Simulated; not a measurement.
# Scatterers in a linear Nb chain, part 2 of 5

Wanted: T(E), conductance and thermopower of the chain with each of a few defects.

DFT PBE, plane waves, PAW; relaxation of a chain's period (the session's first sound run).

So far. Step 2 (Relaxing the period): The cell's length comes to 2.300 Å with no moment. That is -25 % against the start, more than a small adjustment.

**3. Bands of the perfect wire**

This step: DFT PBE, plane waves, PAW; channels and complex bands of a perfect chain.

At the relaxed period the Bloch states of the perfect chain are found at each energy: those that move forward count the open channels, and those that decay describe how a disturbance dies away inside the wire itself. An energy step of 0.035 eV is under the 0.039 eV that the program asks for its thermal average at 300 K.

input.yaml reads:

```yaml
crystal:
  lattice:
    - [7.5, 0.0, 0.0]
    - [0.0, 7.5, 0.0]
    - [0.0, 0.0, 2.2997943967]
  atoms:
    - { symbol: Nb, position: [0.5, 0.5, 0.0] }
kpoints:
  mp_grid: { grid: [1, 1, 35] }
scf:
  occupations: { method: fermi_dirac, width: 0.05 }
hamiltonian:
  xc: pbe
output:
  transmission:
    e_range: [-2, 2]
    de: 0.035
    kmesh: [1, 1]
    reduced_basis: true
    leads: [[0, 0]]
```

Command:

```sh
dft run input.yaml --threads 4 --pin off --max-ram 8192MiB --backend cpu --events-out ev --progress --plain --runs-dir out
```

Numbers of over 12 decimals in the logs are rounded to 6 here.

The program printed:

```text
[...]
Crystal: 1 atoms, lattice volume = 129.363 Å³
Basis set: ecut = 420 eV, 2527 PW (Γ)
Bands: 11, of which v1, the nominal top of the filled ones, is band 7 counted from 1 (6 counted from 0)
Symmetry: 16 space group operations
[...]
k-points: 18 of 35
[...]
SCF iter   1: F=—  HF=-4547.954100 eV  |F-HF|=—  |Δ(HF+E_count)|=         —  Δρ=7.67e-3  dr2=9.90e-2  ethr=1.77e-3  ⟨swp⟩=6.4  Hψ=1249  notcnv=0
[...]
SCF iter   7: F=-4547.950668 eV  HF=-4547.950668 eV  |F-HF|=5.00e-9  |Δ(HF+E_count)|=   1.47e-7  Δρ=1.62e-6  dr2=2.95e-9  ethr=7.69e-10  ⟨swp⟩=5.0  Hψ=824  notcnv=0
SCF 1 converged in 7 iterations: F = -4547.950668 eV  dr2 = 2.95e-9
[...]
transmission: 3 of 18 steps passed
transmission: 6 of 18 steps passed
[...]
transmission: 18 of 18 steps passed
SCF converged after 7 iterations
Free energy (F): -4547.950668 eV
[...]
Internal energy: -4547.934961 eV  (E = F + TS)
E sigma→0 (E₀):  -4547.942814 eV
Entropy (-TS):   -0.015707 eV (-15.707 meV/atom)
Fermi energy:    -0.999406 eV
[...]
--- Band table (eV; the first three rows and the last of 18) ---
  k-point 0: bands = [... 3 lower, -29.4560, -4.2029, -2.4987, -1.4541, -1.4064, 1.0347, 1.0347, 3.0147]
  k-point 1: bands = [... 3 lower, -29.5017, -4.1160, -2.4772, -1.4386, -1.3911, 1.0251, 1.0251, 3.0376]
  k-point 2: bands = [... 3 lower, -29.6363, -3.8586, -2.4127, -1.3923, -1.3456, 0.9897, 0.9897, 3.1061]
  k-point 17: bands = [... 3 lower, -31.4933, -3.7359, -3.7359, 1.0767, 1.0829, 2.4012, 4.8206, 8.1234]
--- Transmission ---
  basis      : 497 plane waves across, 3 finite elements along
  points     : 1, standing for a mesh of 1 x 1
  filling    : by the input's occupations and mesh, since the crystals that have channels conduct as metals do. If one of these is a semiconductor, that mesh has misplaced its level
  energies   : 115 from -2.000000 to 1.990000 eV about the Fermi level, 0.035000 eV apart; the leads are filled to 0.000000 eV, and channels, transmission and decay are at -0.005000 eV
  crystal 0  : Nb1, at the sites [0, 0], period 2.2998 Å: whole cells are its period
    offset         : up to 0.0000 Å between an atom of the period and one for which it stands
    filled         : 9.5 meV over the level at which it is neutral
    channels       : 6.000000e0 a spin
    conductance    : 8.2646e14 S/m² at 300 K; may be off by some 0.0 % by where its bands' edges are placed, 0.0 % from the distance to neutral
```

The job ended after 5.9 s (4 threads of Intel Xeon Platinum 8375C at 2.90GHz (Ice Lake), shared host; peak memory 0.53 GiB).

In the SCF lines HF is the Harris–Foulkes energy and dr2 the Hartree energy of the density residual, in eV; the loop may stop once dr2 is under the threshold and the program's other checks hold. Hψ counts applications of the Hamiltonian.

Numbers from this step:

- energy at zero smearing: -4547.9428 eV
- channels at the energy nearest the Fermi level, one spin: 6
- conductance of the lead as this run defines it: 6.000 G₀
- band gap: 0 eV

Open channels of the lead, one spin against energy, zero at the Fermi level:

```tsv
energy (eV)	open channels of the lead, one spin
-2.000	3
-1.510	3
-0.985	4
-0.495	4
-0.005	6
0.485	6
1.010	6
1.500	6
```

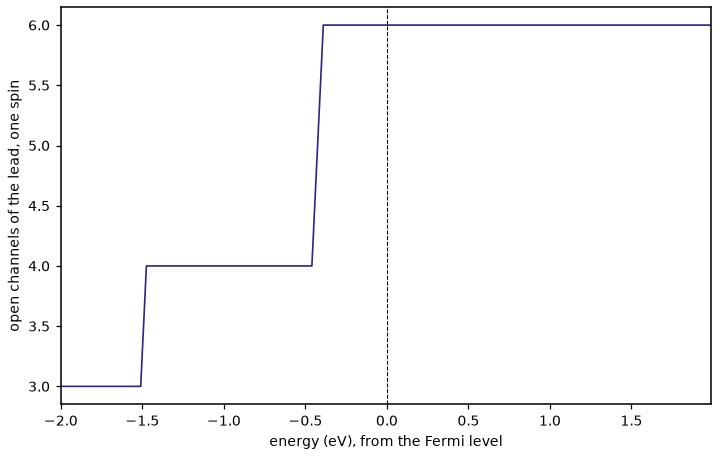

Open channels of the lead, one spin, plotted against energy.

The slowest values at each energy, most degenerate partners merged, listed up to 1.5 1/Å. The Im kz of the slowest decaying states by energy, zero at the Fermi level:

```tsv
energy (eV)	decay 1 (Å⁻¹)	decay 2 (Å⁻¹)	decay 3 (Å⁻¹)	decay 4 (Å⁻¹)
-2.000	0.377	0.749	0.765	1.16
-1.510	0.0552	0.625	0.643	1.10
-0.985	0.449	0.472	1.04	1.16
-0.495	0.126	0.187	0.968	1.10
-0.005	0.894	1.04	1.19	1.35
0.485	0.812	0.972	1.13	1.31
1.010	0.71	0.897	1.07	1.25
1.500	0.590	0.820	1.000	1.20
```

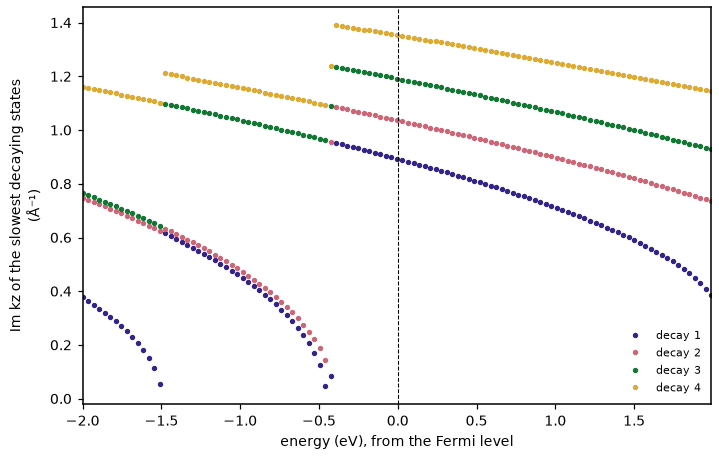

Im kz of the slowest decaying states, plotted against energy.

By hand: the program gives 8.2646 × 10^14 S/m² over the cell's cross-section of 56.25 Å² = 5.625 × 10^-19 m², so one cell conducts 4.649 × 10^-4 S. Divided by G0 = 2e²/h = 7.748 × 10^-5 S this is 6.00 G0, a resistance of 2.15 kΩ.

At the computed energy nearest the Fermi level there are 6 channels a spin, and the thermal average gives 6.00 G₀.

**4. Relaxing the junction, 13 atoms, defect H set into the chain**

This step: DFT PBE, plane waves, PAW; relaxation of a junction in a chain, ends held.

System of this step: linear Nb chain, H set into the chain. The cell holds 13 atoms: 12 Nb and 1 H. Cell: a = 7.500 Å, b = 7.500 Å, c = 28.252 Å, α = 90.0°, β = 90.0°, γ = 90.0°. Regions: held atoms, 7 atoms (7 Nb); free atoms, 6 atoms (5 Nb and 1 H). Vacuum lies along a and b. The structure's axis is c.

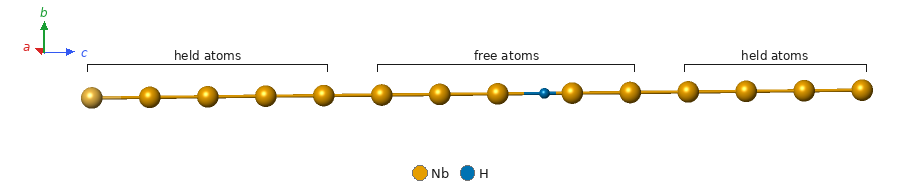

The cell of this step (niobium orange, hydrogen blue). Some periodic images of atoms are drawn too.

6 atoms at the defect are free to relax, while 7 stay where the perfect chain has them, so that the ends still repeat as a lead.

input.yaml reads:

```yaml
crystal:
  lattice:
    - [7.5, 0.0, 0.0]
    - [0.0, 7.5, 0.0]
    - [0.0, 0.0, 28.2521327604]
  atoms:
    - { symbol: Nb, position: [0.5, 0.5, 0.0] }
    - { symbol: Nb, position: [0.5, 0.5, 0.081402506] }
    - { symbol: Nb, position: [0.5, 0.5, 0.162805011] }
    - { symbol: Nb, position: [0.5, 0.5, 0.244207517] }
    - { symbol: Nb, position: [0.5, 0.5, 0.325610023] }
    - { symbol: Nb, position: [0.5, 0.5, 0.407012528] }
    - { symbol: Nb, position: [0.5, 0.5, 0.488415034] }
    - { symbol: Nb, position: [0.5, 0.5, 0.592987472] }
    - { symbol: Nb, position: [0.5, 0.5, 0.674389977] }
    - { symbol: Nb, position: [0.5, 0.5, 0.755792483] }
    - { symbol: Nb, position: [0.5, 0.5, 0.837194989] }
    - { symbol: Nb, position: [0.5, 0.5, 0.918597494] }
    - { symbol: H, position: [0.5, 0.5, 0.553985305] }
kpoints:
  mp_grid: { grid: [1, 1, 3] }
scf:
  occupations: { method: fermi_dirac, width: 0.05 }
hamiltonian:
  xc: pbe
relax:
  constraints: [{ sites: [0, 1, 2, 3, 9, 10, 11] }]
  f_tol: 0.03
  max_steps: 40
```

The program printed:

```text
[...]
Crystal: 13 atoms, lattice volume = 1589.182 Å³
Basis set: ecut = 420 eV, 31095 PW (Γ), exchange–correlation on 108×108×384 points (8 copies of the dense FFT grid, shifted against one another)
Bands: 95, of which v1, the nominal top of the filled ones, is band 79 counted from 1 (78 counted from 0)
Symmetry: 8 space group operations
[...]
k-points: 2 of 3 (time reversal used)
[...]
SCF iter   1: F=—  HF=-54595.975464 eV  |F-HF|=—  |Δ(HF+E_count)|=         —  Δρ=5.46e-2  dr2=4.31e2  ethr=1.77e-3  ⟨swp⟩=16.0  Hψ=855  notcnv=0
[...]
SCF iter  13: F=-54584.075180 eV  HF=-54584.075183 eV  |F-HF|=3.58e-6  |Δ(HF+E_count)|=   2.97e-6  Δρ=8.25e-6  dr2=4.61e-6  ethr=1.43e-8  ⟨swp⟩=6.0  Hψ=664  notcnv=0
SCF 1 converged in 13 iterations: F = -54584.075180 eV  dr2 = 4.61e-6
[...]
relax step   1: F+E_penalty+E_count = -54584.07517965 eV  Δ(F+E_penalty+E_count) = +0.000e0 eV  max|allowed force component| = 3.015e1 eV/Å  Δτ_max = 0.0000 Å  (13 SCF iters, dr2 threshold 2.25e-5 eV, accepted)
[...]
SCF iter   1: F=—  HF=-54590.036437 eV  |F-HF|=—  |Δ(HF+E_count)|=         —  Δρ=1.37e-2  dr2=9.48e0  ethr=3.10e-3  ⟨swp⟩=10.5  Hψ=669  notcnv=0
[...]
SCF iter   8: F=-54589.473233 eV  HF=-54589.473243 eV  |F-HF|=9.50e-6  |Δ(HF+E_count)|=   7.27e-8  Δρ=1.65e-5  dr2=1.43e-5  ethr=6.37e-8  ⟨swp⟩=3.0  Hψ=637  notcnv=0
SCF 2 converged in 8 iterations: F = -54589.473233 eV  dr2 = 1.43e-5
[...]
relax step   2: F+E_penalty+E_count = -54589.47323336 eV  Δ(F+E_penalty+E_count) = -5.398e0 eV  max|allowed force component| = 1.041e1 eV/Å  Δτ_max = 0.1999 Å  (8 SCF iters, dr2 threshold 1.00e-4 eV, accepted)
SCF iter   1: F=—  HF=-54593.770573 eV  |F-HF|=—  |Δ(HF+E_count)|=         —  Δρ=2.27e-2  dr2=5.18e1  ethr=3.10e-3  ⟨swp⟩=7.0  Hψ=755  notcnv=0
[...]
SCF iter  12: F=-54590.467283 eV  HF=-54590.467363 eV  |F-HF|=8.05e-5  |Δ(HF+E_count)|=   1.56e-6  Δρ=4.31e-5  dr2=9.58e-5  ethr=6.37e-8  ⟨swp⟩=4.0  Hψ=608  notcnv=0
SCF 3 converged in 12 iterations: F = -54590.467283 eV  dr2 = 9.58e-5
[...]
relax step   3: F+E_penalty+E_count = -54590.46728258 eV  Δ(F+E_penalty+E_count) = -9.940e-1 eV  max|allowed force component| = 1.048e1 eV/Å  Δτ_max = 0.1940 Å  (12 SCF iters, dr2 threshold 1.00e-4 eV, accepted)
[...]
relax step   4: F+E_penalty+E_count = -54591.53029095 eV  Δ(F+E_penalty+E_count) = -1.063e0 eV  max|allowed force component| = 1.725e0 eV/Å  Δτ_max = 0.1945 Å  (10 SCF iters, dr2 threshold 1.00e-4 eV, accepted)
[...]
relax step   5: F+E_penalty+E_count = -54591.59561520 eV  Δ(F+E_penalty+E_count) = -6.532e-2 eV  max|allowed force component| = 5.967e-1 eV/Å  Δτ_max = 0.1396 Å  (9 SCF iters, dr2 threshold 1.00e-4 eV, accepted)
[...]
relax step   6: F+E_penalty+E_count = -54591.63044292 eV  Δ(F+E_penalty+E_count) = -3.483e-2 eV  max|allowed force component| = 6.851e-2 eV/Å  Δτ_max = 0.0721 Å  (9 SCF iters, dr2 threshold 2.23e-5 eV, accepted)
[...]
relax step   7: F+E_penalty+E_count = -54591.63099328 eV  Δ(F+E_penalty+E_count) = -5.504e-4 eV  max|allowed force component| = 5.411e-2 eV/Å  Δτ_max = 0.0166 Å  (10 SCF iters, accepted)
SCF iter   1: F=—  HF=-54591.632678 eV  |F-HF|=—  |Δ(HF+E_count)|=         —  Δρ=4.45e-4  dr2=1.24e-2  ethr=6.00e-5  ⟨swp⟩=2.0  Hψ=238  notcnv=0
[...]
SCF iter   9: F=-54591.631136 eV  HF=-54591.631136 eV  |F-HF|=5.31e-8  |Δ(HF+E_count)|=   3.18e-9  Δρ=1.02e-6  dr2=6.37e-8  ethr=6.37e-11  ⟨swp⟩=5.5  Hψ=624  notcnv=0
SCF 8 converged in 9 iterations: F = -54591.631136 eV  dr2 = 6.37e-8
relax step   8: F+E_penalty+E_count = -54591.63113579 eV  Δ(F+E_penalty+E_count) = -1.425e-4 eV  max|allowed force component| = 2.372e-3 eV/Å  Δτ_max = 0.0053 Å  (9 SCF iters, accepted)
SCF converged after 9 iterations
Free energy (F): -54591.631136 eV
[...]
Internal energy: -54591.365975 eV  (E = F + TS)
E sigma→0 (E₀):  -54591.498555 eV
Entropy (-TS):   -0.265161 eV (-20.397 meV/atom)
Fermi energy:    -0.976628 eV
[...]
--- Forces (eV/Å), atoms counted from 1 ---
  atom   1  Nb     0.00000000     0.00000000    -1.87700663
  atom   2  Nb    -0.00000000     0.00000000     2.17854323
  atom   3  Nb     0.00000000     0.00000000    -3.58953017
  atom   4  Nb     0.00000000     0.00000000     0.44649851
  atom   5  Nb     0.00000000     0.00000000     0.00113072
  atom   6  Nb     0.00000000     0.00000000     0.00014731
  atom   7  Nb    -0.00000000     0.00000000    -0.00121206
  atom   8  Nb    -0.00000000     0.00000000    -0.00065894
  atom   9  Nb    -0.00000000     0.00000000     0.00117059
  atom  10  Nb    -0.00000000     0.00000000     3.69809183
  atom  11  Nb    -0.00000000     0.00000000    -3.00987636
  atom  12  Nb     0.00000000     0.00000000     2.15502488
  atom  13  H     -0.00000000     0.00000000    -0.00237234
  max |Σ_I F_I| component: 4.94e-5 eV/Å
--- Relaxed structure (8 steps of the walk, 8 accepted, 0 SCFs on fresh bases) ---
  F+E_penalty+E_count = -54591.63113579 eV   max|allowed force component| = 2.372e-3 eV/Å
  atoms:
    - { symbol: Nb, position: [0.5, 0.5, 0.0] }
    - { symbol: Nb, position: [0.5, 0.5, 0.081402506] }
    - { symbol: Nb, position: [0.5, 0.5, 0.162805011] }
    - { symbol: Nb, position: [0.5, 0.5, 0.244207517] }
    - { symbol: Nb, position: [0.5, 0.5, 0.316901] }
    - { symbol: Nb, position: [0.5, 0.5, 0.406779] }
    - { symbol: Nb, position: [0.5, 0.5, 0.477215] }
    - { symbol: Nb, position: [0.5, 0.5, 0.599068] }
    - { symbol: Nb, position: [0.5, 0.5, 0.669874] }
    - { symbol: Nb, position: [0.5, 0.5, 0.755792] }
    - { symbol: Nb, position: [0.5, 0.5, 0.837194989] }
    - { symbol: Nb, position: [0.5, 0.5, 0.918597494] }
    - { symbol: H, position: [0.5, 0.5, 0.538150] }
```

The job ended after 45 s (4 threads; peak memory 1.7 GiB; 2.8 min of CPU time).

Relaxation path:

```tsv
step	energy less that of the first step (eV)	largest force component (eV/Å)
1	0.0000	30.1542
2	-5.3981	10.4142
3	-6.3921	10.4815
4	-7.4551	1.7255
5	-7.5204	0.5967
6	-7.5553	0.0685
7	-7.5558	0.0541
8	-7.5560	0.0024
```

The run keeps the 8 symmetry operations that it works with, so distortions that break them were not tested.

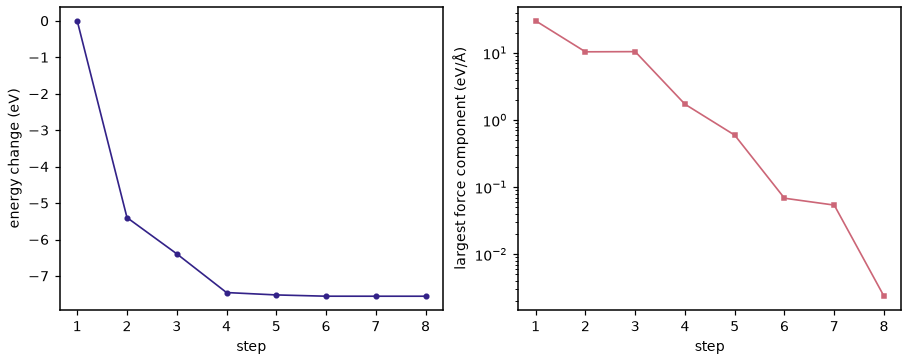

Energy and largest force along the relaxation.

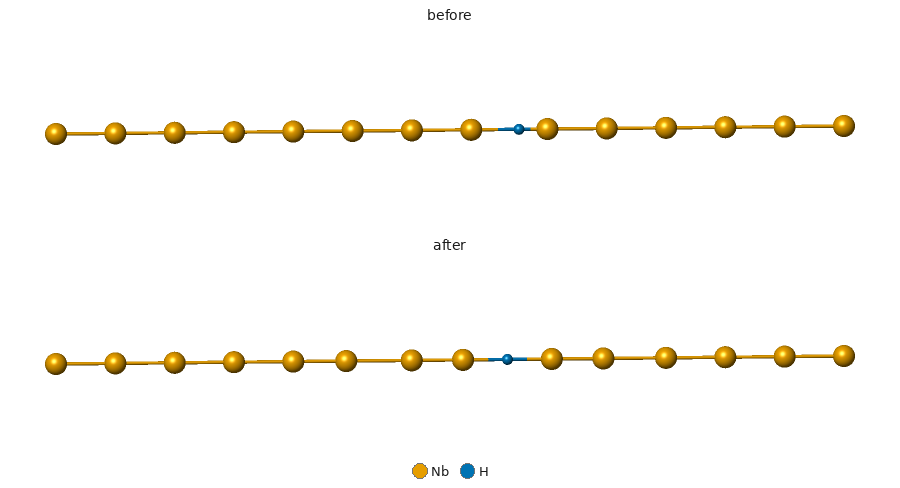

Before and after, at one scale.

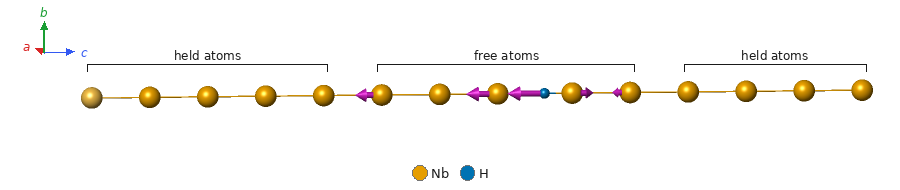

Displacements in the relaxation, exaggerated; the longest in the cell stands for 0.45 Å. Some periodic images of atoms are drawn too.

The atoms that moved most (Å):

```tsv
atom	dx	dy	dz	length
H13	0.000	0.000	-0.447	0.447
Nb7	0.000	0.000	-0.316	0.316
Nb5	0.000	0.000	-0.246	0.246
Nb8	0.000	0.000	0.172	0.172
Nb9	0.000	0.000	-0.128	0.128
Nb6	0.000	0.000	-0.007	0.007
```

The relaxed structure:

```cif
data_structure
_symmetry_space_group_name_H-M 'P 1'
_symmetry_Int_Tables_number 1
_cell_length_a 7.5000
_cell_length_b 7.5000
_cell_length_c 28.2521
_cell_angle_alpha 90.000
_cell_angle_beta 90.000
_cell_angle_gamma 90.000
_cell_volume 1589.18
loop_
_atom_site_label
_atom_site_type_symbol
_atom_site_fract_x
_atom_site_fract_y
_atom_site_fract_z
_atom_site_occupancy
Nb1 Nb 0.50000 0.50000 0.00000 1
Nb2 Nb 0.50000 0.50000 0.08140 1
Nb3 Nb 0.50000 0.50000 0.16281 1
Nb4 Nb 0.50000 0.50000 0.24421 1
Nb5 Nb 0.50000 0.50000 0.31690 1
Nb6 Nb 0.50000 0.50000 0.40678 1
Nb7 Nb 0.50000 0.50000 0.47722 1
Nb8 Nb 0.50000 0.50000 0.59907 1
Nb9 Nb 0.50000 0.50000 0.66987 1
Nb10 Nb 0.50000 0.50000 0.75579 1
Nb11 Nb 0.50000 0.50000 0.83719 1
Nb12 Nb 0.50000 0.50000 0.91860 1
H13 H 0.50000 0.50000 0.53815 1
```

This step gave:

| Item | Value |
| --- | --- |
| energy at zero smearing | -54591.4986 eV |

The largest force component on a free atom ends at 0.002 eV/Å, under the limit of 0.03. H ends nearest to Nb at 1.72 Å and Nb at 1.72 Å.

(Continued in part 3 of 5.)

[Logs are printed without paths, hosts, clocks, repeated set-up lines and the standing remarks that a program may print on its own settings, such as how far it seeks lower states.]

[Hosts, paths, dates, database ids (printed as entryN), source tags and the programs' standing remarks are cut or masked in the printed files.]
